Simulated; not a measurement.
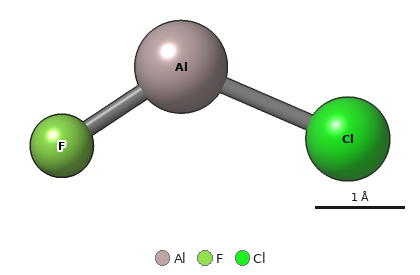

*The structure as given in the input (ball-and-stick view, seen on its broad side). Sticks mark near contacts.*

Bond lengths as drawn: Al–Cl 2.06 Å and Al–F 1.63 Å.

## AlClF: geometry relaxation

System: AlClF, multiplicity 2.
Method: r2SCAN/def2-SVP, UKS.

Figures and captions count atoms from 1; the log counts them from 0 in places.

Input
```yaml
crystal:
  periodic: [false, false, false]
  atoms:
    - {symbol: Al, position_ang: [0.061900, -0.095200, 0.016700]}
    - {symbol: F, position_ang: [0.278100, -1.671200, -0.348900]}
    - {symbol: Cl, position_ang: [-1.277700, 1.114400, -0.982900]}
basis:
  gaussian: {orbitals: def2-SVP}
hamiltonian: {xc: {name: r2SCAN}}
relax: {}
magnetization: {spin_polarized: true, initial_magnetization: 1}
```

Launch command:
```bash
dft run molecule.yaml --threads 1 --pin off --max-ram 3480MiB --events-out events.jsonl --progress --plain --runs-dir runs
```

Output
```
The last accepted step is kept in runs//last_step.txt (removed where the run ends without a failure and the disk answers)
Functional definition: r2SCAN
  name "r2SCAN"
  parameter k0 = 0.174
  parameter k1 = 0.065
  parameter a1 = 4.9479
  exchange = r2scan_x(k0 = k0, k1 = k1, a1 = a1)
  correlation = r2scan_c
536 factors; their error is unknown
mean field evaluation 1: about -21825.8901 eV, gradient 2.7e1 eV
mean field evaluation 2: about -21812.3141 eV, gradient 6.8e1 eV
mean field evaluation 4: about -21828.2835 eV, gradient 3.0e0 eV
mean field evaluation 8: about -21828.3296 eV, gradient 2.0e-2 eV
mean field evaluation 16: about -21828.2927 eV, gradient 8.3e-5 eV
mean field -21828.29271936 eV, -802.1749616884 hartree, gradient 8.3e-5 eV, S^2 0.752053; 0 other end points of the search recorded, 0 dependent functions left out
the calculation of the forces begins
reference -21828.29273257 eV, -802.1749621736 hartree; 20, 19 occupied and 30, 31 virtual orbitals, 536 factors
relax step   1: F+E_penalty+E_count = -21828.29271936 eV  Δ(F+E_penalty+E_count) = +0.000e0 eV  max|allowed force component| = 1.062e0 eV/Å  Δτ_max = 0.0000 Å  (30 SCF iters, accepted)
these checks for a lower state are left out or cut short: starts, cluster_reference, orbital_swaps, neighbouring_geometries, increment
536 factors; their error is unknown
mean field -21828.33350936 eV, -802.1764606931 hartree, gradient 1.9e-5 eV, S^2 0.752141; 0 other end points of the search recorded, 0 dependent functions left out
the calculation of the forces begins
reference -21828.33352228 eV, -802.1764611681 hartree; 20, 19 occupied and 30, 31 virtual orbitals, 536 factors
relax step   2: F+E_penalty+E_count = -21828.33350936 eV  Δ(F+E_penalty+E_count) = -4.079e-2 eV  max|allowed force component| = 5.512e-1 eV/Å  Δτ_max = 0.0444 Å  (34 SCF iters, accepted)
these checks for a lower state are left out or cut short: starts, cluster_reference, orbital_swaps, neighbouring_geometries, increment
536 factors; their error is unknown
mean field evaluation 32: about -21828.3390 eV, gradient 1.1e-5 eV
mean field -21828.33898729 eV, -802.1766620034 hartree, gradient 1.1e-5 eV, S^2 0.752166; 0 other end points of the search recorded, 0 dependent functions left out
the calculation of the forces begins
reference -21828.33900013 eV, -802.1766624752 hartree; 20, 19 occupied and 30, 31 virtual orbitals, 536 factors
relax step   3: F+E_penalty+E_count = -21828.33898729 eV  Δ(F+E_penalty+E_count) = -5.478e-3 eV  max|allowed force component| = 8.541e-2 eV/Å  Δτ_max = 0.0148 Å  (35 SCF iters, accepted)
these checks for a lower state are left out or cut short: starts, cluster_reference, orbital_swaps, neighbouring_geometries, increment
536 factors; their error is unknown
mean field -21828.33913843 eV, -802.1766675577 hartree, gradient 1.1e-5 eV, S^2 0.752168; 0 other end points of the search recorded, 0 dependent functions left out
the calculation of the forces begins
reference -21828.33915127 eV, -802.1766680296 hartree; 20, 19 occupied and 30, 31 virtual orbitals, 536 factors
relax step   4: F+E_penalty+E_count = -21828.33913843 eV  Δ(F+E_penalty+E_count) = -1.511e-4 eV  max|allowed force component| = 1.185e-2 eV/Å  Δτ_max = 0.0021 Å  (28 SCF iters, accepted)
these checks for a lower state are left out or cut short: starts, cluster_reference, orbital_swaps, neighbouring_geometries, increment
536 factors; their error is unknown
mean field -21828.33915860 eV, -802.1766682989 hartree, gradient 1.6e-5 eV, S^2 0.752172; 0 other end points of the search recorded, 0 dependent functions left out
the calculation of the forces begins
reference -21828.33917145 eV, -802.1766687710 hartree; 20, 19 occupied and 30, 31 virtual orbitals, 536 factors
relax step   5: F+E_penalty+E_count = -21828.33915860 eV  Δ(F+E_penalty+E_count) = -2.017e-5 eV  max|allowed force component| = 2.313e-3 eV/Å  Δτ_max = 0.0022 Å  (27 SCF iters, accepted)
536 factors; their error is unknown
mean field evaluation 64: about -21828.3392 eV, gradient 1.6e-5 eV
```

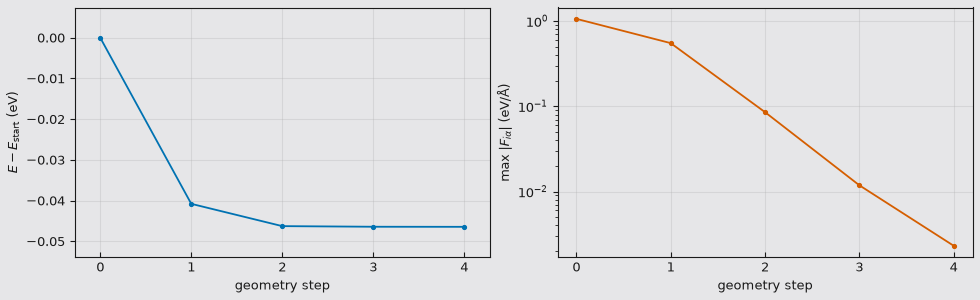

*Progress of the relaxation, step by step (the first geometry is step 0 here and step 1 in the log).*

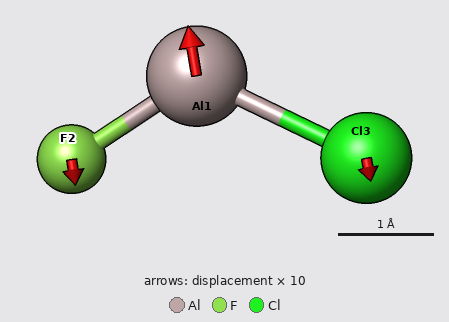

*The starting structure with the displacements as red arrows, magnified 10 times (ball-and-stick view, seen at a tilt). The two geometries are laid on each other by the best rigid fit.*

Over 4 geometry steps the energy falls by 0.046 eV. The largest force component goes from 1.1 to 0.0023 eV/Å. The largest move after the best rigid fit is that of Al1, 0.055 Å. Largest moves by element: Al 0.055 Å, F 0.029 Å, Cl 0.026 Å. Distances before and after: Al1–Cl3 2.063 → 2.111 Å, Al1–F2 1.632 → 1.666 Å. Among the angles that change: F2–Al1–Cl3 122.9° → 118.5°. (Atoms are counted from 1 in the order of the input.)

```
mean field -21828.33915860 eV, -802.1766682989 hartree, gradient 1.6e-5 eV, S^2 0.752172; 1 other end points of the search recorded, 0 dependent functions left out
the calculation of the forces begins
reference -21828.33917145 eV, -802.1766687710 hartree; 20, 19 occupied and 30, 31 virtual orbitals, 536 factors
Total energy: -21828.33917145 eV, -802.1766687710 hartree
Atom 0 at     0.094345    -0.079242     0.058180 Å, force     0.001609     0.001463     0.002313 eV/Å
Atom 1 at     0.260832    -1.680480    -0.371277 Å, force    -0.000219    -0.002142    -0.001057 eV/Å
Atom 2 at    -1.292877     1.107722    -1.002003 Å, force    -0.001390     0.000679    -0.001257 eV/Å
Dipole moment:     0.191865     0.150547     0.266733 e Å
```

Trajectory as extended XYZ (Å, eV, eV/Å), 5 frames, from step=1 to step=5
```
3
Properties=species:S:1:pos:R:3:forces:R:3 step=1 energy=-21828.29272
Al    0.0619   -0.0952    0.0167    0.5181   0.6519   0.8139
F     0.2781   -1.6712   -0.3489    0.0547  -1.0620  -0.3456
Cl   -1.2777    1.1144   -0.9829   -0.5728   0.4101  -0.4683
3
Properties=species:S:1:pos:R:3:forces:R:3 step=2 energy=-21828.33351
Al    0.0902   -0.0885    0.0502   -0.0063   0.5400   0.1992
F     0.2634   -1.6734   -0.3658    0.0425  -0.5512  -0.1639
Cl   -1.2913    1.1099   -0.9995   -0.0362   0.0111  -0.0352
3
Properties=species:S:1:pos:R:3:forces:R:3 step=3 energy=-21828.33899
Al    0.0964   -0.0796    0.0603   -0.0258   0.0854   0.0045
F     0.2584   -1.6774   -0.3728    0.0152  -0.0841  -0.0155
Cl   -1.2925    1.1050   -1.0026    0.0106  -0.0013   0.0110
3
Properties=species:S:1:pos:R:3:forces:R:3 step=4 energy=-21828.33914
Al    0.0952   -0.0786    0.0593    0.0030   0.0008   0.0036
F     0.2594   -1.6792   -0.3723    0.0049  -0.0118   0.0009
Cl   -1.2923    1.1058   -1.0021   -0.0080   0.0111  -0.0045
3
Properties=species:S:1:pos:R:3:forces:R:3 step=5 energy=-21828.33916
Al    0.0943   -0.0792    0.0582    0.0016   0.0015   0.0023
F     0.2608   -1.6805   -0.3713   -0.0002  -0.0021  -0.0011
Cl   -1.2929    1.1077   -1.0020   -0.0014   0.0007  -0.0013
```

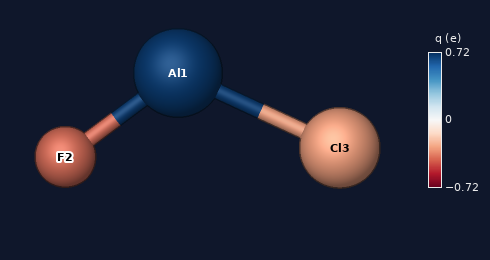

*Mulliken charges, as the colour of each atom (ball-and-stick view, seen on its broad side; atoms are numbered from 1 in the order of the input).*

By element: Al +0.69, F −0.40 and Cl −0.29 e.

Summary

- outcome: converged
- total energy: −802.176669 hartree
- basis functions: 50
- largest force: 0.003 eV/Å
- ⟨S²⟩: 0.752
- SCF solution under orbital rotations: stable
- dipole moment: 1.74 D
- hardware: 1 thread of Arm Neoverse V2, 112 GiB of memory available, shared host
- wall time: 24 s
- peak memory: 0.15 GiB
